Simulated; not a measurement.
# ZrSe2 (1T monolayer): the gap up the ladder of methods

Aim: the gap of ZrSe2 (1T monolayer) at several levels of theory on one structure, with the time that each takes.

Method: density functionals, hybrids and G0W0, plane waves, PAW.

In doubt: masses and optical values from hybrid runs of this build are listed as unsure (step 6), which bears on the screening that GW takes from such a start.

## 1. The starting structure

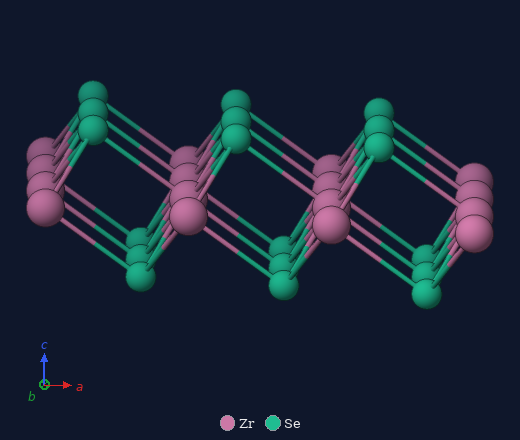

Start, viewed nearly edge on; zirconium pink, selenium teal. 3×3×1 cells are drawn. Some periodic images of atoms are drawn too.

The cell holds 3 atoms: 1 Zr and 2 Se. Cell: a = 3.718 Å, b = 3.718 Å, c = 29.400 Å, α = 90.0°, β = 90.0°, γ = 120.0°. Vacuum lies along c.

Structure file:

```cif
data_structure
_symmetry_space_group_name_H-M 'P 1'
_symmetry_Int_Tables_number 1
_cell_length_a 3.7183
_cell_length_b 3.7183
_cell_length_c 29.4000
_cell_angle_alpha 90.000
_cell_angle_beta 90.000
_cell_angle_gamma 120.000
_cell_volume 352.03
loop_
_atom_site_label
_atom_site_type_symbol
_atom_site_fract_x
_atom_site_fract_y
_atom_site_fract_z
_atom_site_occupancy
Zr1 Zr 0.00000 0.00000 0.50000 1
Se2 Se 0.33333 0.66667 0.55311 1
Se3 Se 0.66667 0.33333 0.44689 1
```

The structure was relaxed with LDA. The runs that relaxed it are not among those shown. The Coulomb interaction is cut off across the vacuum.

## 2. LDA on the 6×6×1 mesh

Levels along a band path, at the cheap level, show where the edges lie and whether the meshes to come will hold them.

This step: DFT, LDA, plane waves, PAW; PAW set soft_1.

input.yaml

```yaml
crystal:
  lattice:
    - [3.7183383315, 0.0, 0.0]
    - [-1.8591691658, 3.220175455, 0.0]
    - [0.0, 0.0, 29.4]
  atoms:
    - { symbol: Zr, position: [0.0, 0.0, 0.5] }
    - { symbol: Se, position: [0.3333333333, 0.6666666667, 0.5531124718] }
    - { symbol: Se, position: [0.6666666667, 0.3333333333, 0.4468875282] }
  periodic: [true, true, false]
kpoints:
  mp_grid: { grid: [6, 6, 1] }
  band_path:
    path:
      - [0, 0, 0]
      - [0.5, 0, 0]
      - [0.3333333333333, 0.3333333333333, 0]
      - [0, 0, 0]
    npoints: 10
hamiltonian:
  xc: lda
  pseudopotentials: { kind: paw, paw: { folder: soft_1 }, xc_functional: pbe }
scf:
  occupations: { method: fermi_dirac, width: 0.02 }
  n_extra_bands: 5
output:
  eigenvalues: true
  forces: true
  stress: true
  write_density: true
  write_potential: true
  elf: true
  volumetric_format: npy
```

The run is started by

```
> dft run input.yaml --threads 4 --pin off --max-ram 17510MiB --backend cpu --events-out ev --progress --plain --runs-dir out
```

Numbers of over 12 decimals in the logs are rounded to 6 here.

Log:

```text
scf.n_extra_bands = 5 over 22 filled bands (N_el = 44.0): the run solves 27 bands
Engine: dft, aarch64-unknown-linux-gnu
Pseudopotentials: kind: paw
Pseudopotential: Zr, paw, valence charge 12, recommended cutoff 420 eV (normal), soft_1/Zr.paw
Pseudopotential: Se, paw, valence charge 16, recommended cutoff 420 eV (normal), soft_1/Se.paw
Functional definition: SPW92
  exchange = slater_x
  correlation = pw_c
Crystal: 3 atoms, lattice volume = 352.027 Å³
Basis set: ecut = 420 eV, 6879 PW (Γ)
Bands: 27, of which v1, the nominal top of the filled ones, is band 22 counted from 1 (21 counted from 0)
Symmetry: 12 space group operations
Space group: P-3m1 (ITA 164), of the structure as read, at distance tolerance 7.1e-5 Å
k-points: 7 of 36
Non-local potential: Zr, projectors of the file, l = 0: 3, l = 1: 2, l = 2: 2, l = 3: 1
Non-local potential: Se, projectors of the file, l = 0: 2, l = 1: 2, l = 2: 3, l = 3: 1
PAW form: soft (Blöchl's): semilocal exchange-correlation on the pseudo side does not see the compensation charge
PAW frozen core: Zr, regenerated for the run's functional, and the local potential with it (the file was generated under x = pbe(κ = 0.804, μ = 0.219515), c = pbe(β = 0.066725))
PAW frozen core: Se, regenerated for the run's functional, and the local potential with it (the file was generated under x = pbe(κ = 0.804, μ = 0.219515), c = pbe(β = 0.066725))
PAW one-centre angular grid: Zr, 590 points (default); XC on 64 Gauss nodes
PAW one-centre angular grid: Se, 590 points (default); XC on 64 Gauss nodes
Initial density: superposition of atomic densities (neutral atoms: chi_scale 0, normalization atom)
Initial wavefunctions: pseudopotential atomic-orbital guess
Functional: x = slater, c = lda
SCF iter   1: F=—  HF=-14848.470039 eV  |F-HF|=—  |Δ(HF+E_count)|=         —  Δρ=1.79e-2  dr2=1.74e0  ethr=3.10e-3  ⟨swp⟩=14.0  Hψ=1208  notcnv=0
preconditioner: auto → Resta (q_TF=auto, 1.929 Å⁻¹)  ε∞=1.9  [insulator: Δε(μ)=0.924 eV  Ē_g=8.511 eV  σ=0.020 eV  W_gap=1.00  n_scr=18 (ndim 8)  ℏωp=7.9 eV  f_vac=0.761  D(μ)=0.00/eV (n_scr^D=0)  ε∞_Penn≈1.9  vacuum switching on, ρ_ref=5.3e-3 e/Å³]
SCF iter   2: F=—  HF=-14847.914789 eV  |F-HF|=—  |Δ(HF+E_count)|=   5.55e-1  Δρ=6.74e-3  dr2=2.12e-1  ethr=3.10e-3  ⟨swp⟩=4.1  Hψ=425  notcnv=0  defer=6
SCF iter   3: F=—  HF=-14847.878756 eV  |F-HF|=—  |Δ(HF+E_count)|=   3.60e-2  Δρ=3.94e-3  dr2=1.03e-1  ethr=4.82e-4  ⟨swp⟩=3.7  Hψ=378  notcnv=0  defer=6
SCF iter   4: F=—  HF=-14847.861507 eV  |F-HF|=—  |Δ(HF+E_count)|=   1.72e-2  Δρ=1.49e-3  dr2=8.34e-3  ethr=2.33e-4  ⟨swp⟩=3.3  Hψ=293  notcnv=0  defer=6
SCF iter   5: F=—  HF=-14847.860829 eV  |F-HF|=—  |Δ(HF+E_count)|=   6.78e-4  Δρ=3.31e-4  dr2=2.72e-4  ethr=1.90e-5  ⟨swp⟩=3.3  Hψ=403  notcnv=0  defer=6
SCF iter   6: F=—  HF=-14847.860899 eV  |F-HF|=—  |Δ(HF+E_count)|=   7.03e-5  Δρ=7.64e-5  dr2=2.48e-5  ethr=6.17e-7  ⟨swp⟩=3.7  Hψ=380  notcnv=0  defer=6
SCF iter   7: F=—  HF=-14847.860890 eV  |F-HF|=—  |Δ(HF+E_count)|=   9.79e-6  Δρ=1.87e-5  dr2=2.56e-6  ethr=5.65e-8  ⟨swp⟩=3.4  Hψ=368  notcnv=0  defer=6
SCF iter   8: F=-14847.860890 eV  HF=-14847.860890 eV  |F-HF|=1.17e-8  |Δ(HF+E_count)|=   3.60e-7  Δρ=3.37e-6  dr2=7.45e-8  ethr=2.27e-10  ⟨swp⟩=22.0  Hψ=2178  notcnv=0
SCF 1 converged in 8 iterations: F = -14847.860890 eV  dr2 = 7.45e-8
[...]
NSCF: frozen V_eff on 31 k-points
WARN: The output density's exchange-correlation potential varies sharply where the density is thin. Do not read a vacuum level from v_tot or v_xc, or from such a field of the output density. On a cell that repeats whose density bears no net charge and no dipole along the vacuum's axis use v_es (v_loc + v_h of the components); under efield.dipole_correction with no amplitude use v_es + v_field, which holds any externa [...]
SCF converged after 8 iterations
Free energy (F): -14847.860890 eV
Harris-Foulkes:  -14847.860890 eV  (|F-HF|=1.17e-8)
Internal energy: -14847.860861 eV  (E = F + TS)
E sigma→0 (E₀):  -14847.860875 eV
Entropy (-TS):   -0.000030 eV (-0.010 meV/atom)
Fermi energy:    -5.538004 eV
--- Per-component energies (eV) ---
  E_band       = -1534.449620
  E_kinetic    = 540.324182
  E_local      = -89667.026341  (includes V_loc(G=0)·N_el)
  E_nonlocal   = -623.966267
  E_hartree    = 44533.261561
  E_xc         = -324.131016
  E_vxc        = -364.909179  (∫ρ·V_xc dr)
  E_paw        = -6950.013506  (= ΣΔE_a)
  E_vpaw       = -485.410256  (= ΣTr[D̂ρ^β])
  E_aug_tail   = -0.000769  (compensation charges beyond the density's cutoff)
  E_ewald      = 37638.886175
  E_core_change = 4.805120  (= ΣΔE_core)
  E_smearing   = -0.000030  (= −TS)
  E_closure    = 0.000000  (closes the sum)
  Σ components = -14847.860890   (vs F -14847.860890, Δ=0.00e0)
--- Forces (eV/Å), atoms counted from 1 ---
  atom   1  Zr     0.00000000     0.00000000     0.00000000
  atom   2  Se     0.00000000    -0.00000000     0.00531272
  atom   3  Se    -0.00000000     0.00000000    -0.00531272
  max |Σ_I F_I| component: 8.67e-19 eV/Å
--- 2D stress c σ (N/m, compression-positive) ---
        0.030088       0.000000       0.000000
        0.000000       0.030088       0.000000
        0.000000       0.000000       0.000000
  P = ½ c Tr σ = 0.0301 N/m
--- Band table (eV; the first three rows and the last of 7) ---
  k-point 0: bands = [... 18 lower, -8.3533, -6.9954, -5.6807, -5.6807, -4.6807, -4.6807, -4.0825, -1.1828, ... 1 higher]
  k-point 1: bands = [... 18 lower, -8.2254, -7.4277, -6.4989, -6.4260, -4.7281, -3.8513, -3.5617, -2.0408, ... 1 higher]
  k-point 2: bands = [... 18 lower, -8.5910, -8.1910, -6.9457, -6.8234, -5.2020, -3.2405, -2.9847, -1.3322, ... 1 higher]
  k-point 6: bands = [... 18 lower, -9.3431, -7.9470, -7.9470, -7.8038, -3.8801, -3.2686, -3.2686, -1.1540, ... 1 higher]
```

The job ended after 2.8 s (4 threads of Arm Neoverse V2, shared host; peak memory 0.65 GiB; 10 s of CPU time).

In the SCF lines HF is the Harris–Foulkes energy and dr2 the Hartree energy of the density residual, in eV; the loop may stop once dr2 is under the threshold and the program's other checks hold. Hψ counts applications of the Hamiltonian.

This step gave:

```yaml
filled_bands: 22
gap: 0.2935 eV
valence_top_at: Γ
conduction_bottom_at: M
least_direct_gap: 1.0000 eV
cell_height: 29.40 Å
thickness_between_outer_atoms: 3.123 Å
ionisation_potential_top_face: 5.681 eV
electron_affinity_top_face: 5.387 eV
```

The gap is indirect, with the least direct gap 0.71 eV higher.

## 3. LDA+SOC on the 6×6×1 mesh

Spin-orbit coupling can split or shift the edges; a non-collinear run measures by how much.

This step: DFT, LDA with spin-orbit coupling, plane waves, PAW; PAW set soft_1.

input.yaml

```yaml
crystal:
  lattice:
    - [3.7183383315, 0.0, 0.0]
    - [-1.8591691658, 3.220175455, 0.0]
    - [0.0, 0.0, 29.4]
  atoms:
    - { symbol: Zr, position: [0.0, 0.0, 0.5] }
    - { symbol: Se, position: [0.3333333333, 0.6666666667, 0.5531124718] }
    - { symbol: Se, position: [0.6666666667, 0.3333333333, 0.4468875282] }
  periodic: [true, true, false]
kpoints:
  mp_grid: { grid: [6, 6, 1] }
  band_path:
    path: [[0.0, 0.0, 0.0], [0.5, 0.0, 0.0], [0.3333333333, 0.3333333333, 0.0]]
    npoints: 1
hamiltonian:
  xc: lda
  pseudopotentials: { kind: paw_fr, paw: { folder: soft_1 }, xc_functional: pbe }
scf:
  occupations: { method: fermi_dirac, width: 0.02 }
  n_extra_bands: 10
magnetization:
  noncollinear: true
  spin_orbit: true
output:
  eigenvalues: true
  forces: true
  stress: true
```

Log:

```text
[...]
non-collinear run that drives no moment, with spin-orbit: no starting moment large enough to seed its density (crystal.atoms[].spin), no starting occupations that ask for one, no magnetisation constraint and no magnetic field, so the semilocal B_xc is pinned to zero
Crystal: 3 atoms, lattice volume = 352.027 Å³
Basis set: ecut = 420 eV, 6879 PW (Γ)
Bands: 54, of which v1, the nominal top of the filled ones, is band 44 counted from 1 (43 counted from 0)
Symmetry: 12 space group operations + 12 with time reversal
[...]
k-points: 7 of 36
Projection manifold: j_resolved (fully-relativistic pseudo-atomic orbitals)
[...]
Fermi energy:    -5.459092 eV
[...]
--- Forces (eV/Å), atoms counted from 1 ---
  atom   1  Zr     0.00000000    -0.00000000     0.00000000
  atom   2  Se     0.00000000    -0.00000000     0.01182928
  atom   3  Se     0.00000000     0.00000000    -0.01182928
  max |Σ_I F_I| component: 3.47e-18 eV/Å
--- 2D stress c σ (N/m, compression-positive) ---
        0.012552       0.000000       0.000000
        0.000000       0.012552       0.000000
        0.000000       0.000000       0.000000
  P = ½ c Tr σ = 0.0126 N/m
--- Band table (eV; the first three rows and the last of 7) ---
  k-point 0: bands = [... 40 lower, -5.8178, -5.8178, -5.5137, -5.5137, -4.6813, -4.6813, -4.6715, -4.6715, ... 6 higher]
  k-point 1: bands = [... 40 lower, -6.5662, -6.5662, -6.3375, -6.3375, -4.7229, -4.7229, -3.8497, -3.8497, ... 6 higher]
  k-point 2: bands = [... 40 lower, -7.0205, -7.0205, -6.7455, -6.7455, -5.1962, -5.1962, -3.2397, -3.2397, ... 6 higher]
  k-point 6: bands = [... 40 lower, -7.9407, -7.9407, -7.7718, -7.7718, -3.8755, -3.8755, -3.3096, -3.3096, ... 6 higher]
[key lines of the parts left out:]
SCF converged after 9 iterations
Magnetization: |M| = 0.0000 μB,  M = (+0.0000, +0.0000, +0.0000) μB
Free energy (F): -14848.993249 eV
```

Elapsed: 10 s, on 4 threads; peak memory 1.4 GiB.

Numbers from this step:

```yaml
gap: 0.1321 eV
valence_top_at: Γ
conduction_bottom_at: M
least_direct_gap: 0.8324 eV
cell_height: 29.40 Å
thickness_between_outer_atoms: 3.123 Å
ionisation_potential_top_face: 5.514 eV
electron_affinity_top_face: 5.382 eV
```

The gap stands −0.16 eV against LDA.

## 4. HSE06 on the 6×6×1 mesh

HSE06 mixes in a quarter of exact exchange at short range. Exchange couples all pairs of k points, which makes a full band path dear, so levels are read on the mesh and at chosen points.

This step: DFT, HSE06, plane waves, PAW; PAW set soft_1.

input.yaml, the sections that differ from step 3:

```yaml
hamiltonian:
  xc: hse06
  pseudopotentials: { kind: paw, paw: { folder: soft_1 } }
scf:
  occupations: { method: fixed }
  n_extra_bands: 5
output:
  eigenvalues: true
# crystal, kpoints: as in step 3
# magnetization: removed
```

Log:

```text
[...]
davidson cushion auto → on  (no smearing: the cushion is to keep the highest requested band from converging to the state above it; pin scf.eigensolver.cushion to override)
Crystal: 3 atoms, lattice volume = 352.027 Å³
Basis set: ecut = 420 eV, 6879 PW (Γ)
Bands: 27, of which v1, the nominal top of the filled ones, is band 22 counted from 1 (21 counted from 0)
[... 1 set-up line as in the run before ...]
[...]
k-points: 7 of 36
[...]
k-point 0: bands = [... 18 lower, -8.9904, -7.4023, -6.0095, -6.0095, -4.1789, -4.1789, -3.4782, -0.6784, ... 1 higher]
  k-point 1: bands = [... 18 lower, -8.8611, -7.8420, -6.9017, -6.7565, -4.2416, -3.3085, -2.9534, -1.5102, ... 1 higher]
  k-point 2: bands = [... 18 lower, -9.2006, -8.8211, -7.4061, -7.2705, -4.7679, -2.5663, -2.2808, -0.7481, ... 1 higher]
  k-point 6: bands = [... 18 lower, -10.0439, -8.5321, -8.5321, -8.4021, -3.2487, -2.6102, -2.6102, -0.5833, ... 1 higher]
  the weakly bound empty levels are not read free of the cell's end (exact_exchange)
[key lines of the parts left out:]
Free energy (F): -15131.660552 eV
Fermi energy:    -6.009487 eV
```

It took 60 s on 4 threads; peak memory 4.9 GiB.

This step gave:

```yaml
gap: 1.024 eV
valence_top_at: Γ
conduction_bottom_at: M
least_direct_gap: 1.831 eV
ionisation_potential_top_face: 6.009 eV
electron_affinity_top_face: 4.986 eV
```

The gap stands +0.73 eV against LDA.

## 5. G0W0@LDA, 6×6×1 mesh, 418 empty bands, screening to 65 eV, PAW set soft_1 files

G0W0 replaces the xc potential by the self-energy, built once from these orbitals. Only a window of levels is corrected, while the sums run over the empty bands that the input names. This step takes PAW set soft_1 files.

This step: G0W0 on LDA, plane waves, PAW; PAW set soft_1.

input.yaml

```yaml
crystal:
  lattice:
    - [3.7183383315, 0.0, 0.0]
    - [-1.8591691658, 3.220175455, 0.0]
    - [0.0, 0.0, 29.4]
  atoms:
    - { symbol: Zr, position: [0.0, 0.0, 0.5] }
    - { symbol: Se, position: [0.3333333333, 0.6666666667, 0.5531124718] }
    - { symbol: Se, position: [0.6666666667, 0.3333333333, 0.4468875282] }
  periodic: [true, true, false]
kpoints:
  mp_grid: { grid: [6, 6, 1] }
hamiltonian:
  xc: lda
  pseudopotentials: { kind: paw, paw: { folder: soft_1 }, xc_functional: pbe }
scf:
  occupations: { method: fixed }
  convergence: { dr2_threshold: 1.0e-10 }
gw:
  n_empty_bands: 418
  ecut_chi: 65.0
  qp_bands: [v2, c2]
  qp_kpoints: band_edges
  screening: { model: contour_deformation }
```

Log:

```text
[...]
Crystal: 3 atoms, lattice volume = 352.027 Å³
Basis set: ecut = 420 eV, 6879 PW (Γ)
Bands: 27, of which v1, the nominal top of the filled ones, is band 22 counted from 1 (21 counted from 0)
[... 1 set-up line as in the run before ...]
[...]
k-points: 7 of 36
[...]
1    24     -3.8512   -11.2754    -4.8523   -16.8482  0.6584    -3.0693    -3.1308  root
[...]
5    21     -7.8858   -17.1840     2.1677   -14.8817  0.6488    -8.0216    -8.0204  root
     5    22     -7.2659   -17.2835     2.1923   -14.9055  0.6556    -7.4548    -7.4516  root
     5    23     -4.4894   -10.5348    -4.4634   -15.6659  0.6685    -3.7730    -3.8217  root
     5    24     -3.3401   -10.5566    -5.4363   -16.7428  0.6503    -2.5226    -2.5902  root
[key lines of the parts left out:]
SCF converged after 11 iterations
Free energy (F): -14847.860887 eV
Fermi energy:    -5.680429 eV
```

Wall time 2.3 min (4 threads); peak memory 2.6 GiB; 8.9 min of CPU time.

This step gave:

| Quantity | Value |
| --- | --- |
| bands summed | 440 |
| plane waves in the screening matrix | 465 |
| G0W0 gap on the mesh | 1.016 eV |
| k of the valence top | 0, 0, 0 |
| k of the conduction bottom | 0, -0.5, 0 |
| starting gap on the mesh | 0.2934 eV |
| least direct G0W0 gap on the computed points | 1.827 eV |

The gap on the mesh goes from 0.29 eV to 1.02 eV, a correction of +0.72 eV. Between the two edge states, bare exchange in place of the xc potential would open the gap by 6.14 eV, and correlation takes back 5.42 eV.

## 6. G0W0@HSE06, 6×6×1 mesh, 194 empty bands, screening to 39 eV, PAW set soft_1 files

The same correction from a different start measures what one shot leaves open. Bands and cutoff are not those of the step before, so part of the change comes from them.

This step: G0W0 on HSE06, plane waves, PAW; PAW set soft_1.

input.yaml, the sections that differ from step 5:

```yaml
hamiltonian:
  xc: hse06
  pseudopotentials: { kind: paw, paw: { folder: soft_1 } }
scf:
  occupations: { method: fixed }
gw:
  n_empty_bands: 194
  ecut_chi: 39
  qp_bands: [v2, c2]
  qp_kpoints: band_edges
  screening: { model: contour_deformation }
# crystal, kpoints: as in step 5
```

Log:

```text
[...]
Crystal: 3 atoms, lattice volume = 352.027 Å³
Basis set: ecut = 420 eV, 6879 PW (Γ)
Bands: 27, of which v1, the nominal top of the filled ones, is band 22 counted from 1 (21 counted from 0)
[... 1 set-up line as in the run before ...]
[...]
k-points: 7 of 36
[...]
SCF iter   7: F=-15126.022521 eV  HF=-15126.022528 eV  |F-HF|=6.91e-6  |Δ(HF+E_count)|=   1.53e-5  Δρ=3.58e-5  dr2=6.20e-6  ethr=7.50e-8  ⟨swp⟩=3.4  Hψ=509  notcnv=0  defer=1
[...]
1    23     -4.2416    -9.9695    -3.9556   -14.5891  0.7432    -3.5603    -3.5776  root
     1    24     -3.3085   -10.6919    -4.2621   -15.6429  0.7282    -2.5982    -2.6196  root
[...]
5    21     -8.4288   -17.2446     2.1880   -15.1886  0.7211    -8.2972    -8.2968  root
     5    22     -7.7797   -17.3166     2.1854   -15.2355  0.7319    -7.6758    -7.6754  root
     5    23     -4.0139   -10.0043    -3.8615   -14.5087  0.7396    -3.3540    -3.3710  root
     5    24     -2.6958   -10.1691    -4.6003   -15.4233  0.7196    -2.0236    -2.0419  root
[key lines of the parts left out:]
Free energy (F): -15131.660552 eV
Fermi energy:    -6.009487 eV
```

Elapsed: 3.6 min, on 4 threads; peak memory 8.4 GiB.

This step gave:

```
bands summed                                 : 216
plane waves in the screening matrix          : 167
G0W0 gap on the mesh                         : 1.461 eV
k of the valence top                         : 0, 0, 0
k of the conduction bottom                   : 0, -0.5, 0
starting gap on the mesh                     : 1.024 eV
least direct G0W0 gap on the computed points : 2.329 eV
```

Against the run with 6×6×1 mesh, 418 empty bands, screening to 65 eV, PAW set soft_1 files on LDA, the gap moves by +0.45 eV, while the start moved by +0.73 eV.

## 7. The ladder

Times are wall times on 4 threads of Arm Neoverse V2, shared host, good to a factor of about two. G0W0 rows are gaps on the mesh, lowered by the amount that the mesh misses the start's edges, a rough step that assumes the same correction there, and left as they are where G0W0 moved an edge. Each GW time includes its own self-consistent start, and the row with a band path holds that path's cost.

| level | mesh | empty bands, cutoff | gap (eV) | least direct gap (eV) | time |
| --- | --- | --- | --- | --- | --- |
| LDA | 6×6×1 | - | 0.29 | 1.00 | 2.8 s |
| LDA+SOC | 6×6×1 | - | 0.13 | 0.83 | 10 s |
| HSE06 | 6×6×1 | - | 1.02 | 1.83 | 60 s |
| G0W0@LDA | 6×6×1 | 418, 65 eV | 1.02 | - | 2.3 min |
| G0W0@HSE06 | 6×6×1 | 194, 39 eV | 1.46 | - | 3.6 min |

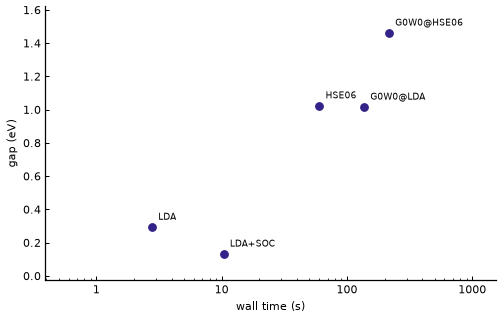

Gap against wall time for each level.

## 8. Outcome

- LDA: 0.29 eV
- LDA+SOC: 0.13 eV
- HSE06: 1.02 eV
- G0W0@LDA: 1.02 eV (440 bands)
- G0W0@HSE06: 1.46 eV (216 bands)
- how G0W0 is read: gap on the mesh, lowered by the amount that the mesh misses the start's edges, a rough step that assumes the same correction there
- known limits: not at the basis limit; coarse mesh for a sheet; no spin-orbit coupling

What this shows: The lowest rung within 0.25 eV of G0W0@LDA is HSE06 (1.02 eV), though that yardstick moves with the start of G0W0. Of the functionals, HSE06 lies nearest G0W0@LDA (+0.01 eV), at 0.44 times its time. The G0W0 values span 0.45 eV over their starting points, which themselves span 0.73 eV; the highest and lowest are at different counts of bands, so the spread is not like for like. Spin-orbit coupling changes the LDA gap by −0.16 eV; only rows marked SOC hold it. The G0W0 rows differ in bands and cutoff, so their differences hold a basis part of either sign. Bands and cutoff are finite, so the gap is not at the basis limit. The miss can reach some tenths of an eV and take either sign; the mesh is an error of its own. Mesh or cutoff lie under what a gap needs, so these runs test behaviour and cost; their gaps are not to be quoted. The mesh in the plane is coarse for a sheet; gap and any exciton binding can still move on denser ones.

[Paths, hosts, dates, memory and timing lines, banners, echoed tables and standing remarks are left out of the program output.]

[Logs are printed without paths, hosts, clocks, repeated set-up lines and the standing remarks that a program may print on its own settings, such as how far it seeks lower states.]

[Runs of the session that timed out or met a known fault of the program may be left out.]

[Cells called generated may have been cut or substituted from an entry of the Crystallography Open Database or the Materials Project.]

[Hosts, paths, dates, database ids (printed as entryN), source tags and the programs' standing remarks are cut or masked in the printed files.]
